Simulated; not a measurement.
# H5NSi: the cost of one run

Program: an electronic-structure code. Level of theory: RKS B3LYP/6-31G*. These are calculated values, not measurements.

### Step 1. Starting point

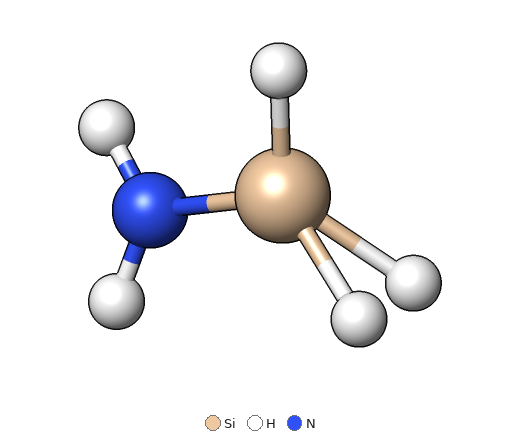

Start, viewed from a free direction; silicon light orange, hydrogen white, nitrogen blue.

Coordinates:

```xyz
7

Si    0.0000    0.0000    0.0000
H     0.9994    0.0000    1.3254
H     1.5827    0.0000    0.5009
N    -0.8572    1.4851   -0.6061
H    -1.8773    1.4300   -0.8888
H    -0.3367    2.4058   -0.6766
H    -0.6877   -1.1914   -0.4862
```

### Step 2. A restrained relaxation towards end A

Springs on the bonds that form and break draw the guess towards this end; the thresholds are loose.

input.yaml

```yaml
crystal:
  periodic: [false, false, false]
  atoms:
    - { symbol: Si, position_ang: [0.0, 0.0, 0.0] }
    - { symbol: H, position_ang: [0.9994, 0.0, 1.3254] }
    - { symbol: H, position_ang: [1.5827, 0.0, 0.5009] }
    - { symbol: "N", position_ang: [-0.8572, 1.4851, -0.6061] }
    - { symbol: H, position_ang: [-1.8773, 1.43, -0.8888] }
    - { symbol: H, position_ang: [-0.3367, 2.4058, -0.6766] }
    - { symbol: H, position_ang: [-0.6877, -1.1914, -0.4862] }
basis:
  gaussian: { orbitals: "6-31G*" }
hamiltonian:
  xc: b3lyp
relax:
  f_tol: 0.15
  max_steps: 25
  restrain:
    - { distance: [1, 2], at: 1.86, k: 30.0 }
    - { distance: [0, 1], at: 1.46, k: 30.0 }
    - { distance: [0, 2], at: 1.46, k: 30.0 }
```

The run is started by

```console
> dft run input.yaml --threads 1 --pin off --max-ram 2048MiB --backend cpu --events-out ev --progress --plain --runs-dir out
```

What time and memory should one allow on 1 thread of Intel Xeon 6975P-C (Granite Rapids), shared host?

About 4.4 s, with a peak of 0.12 GiB.
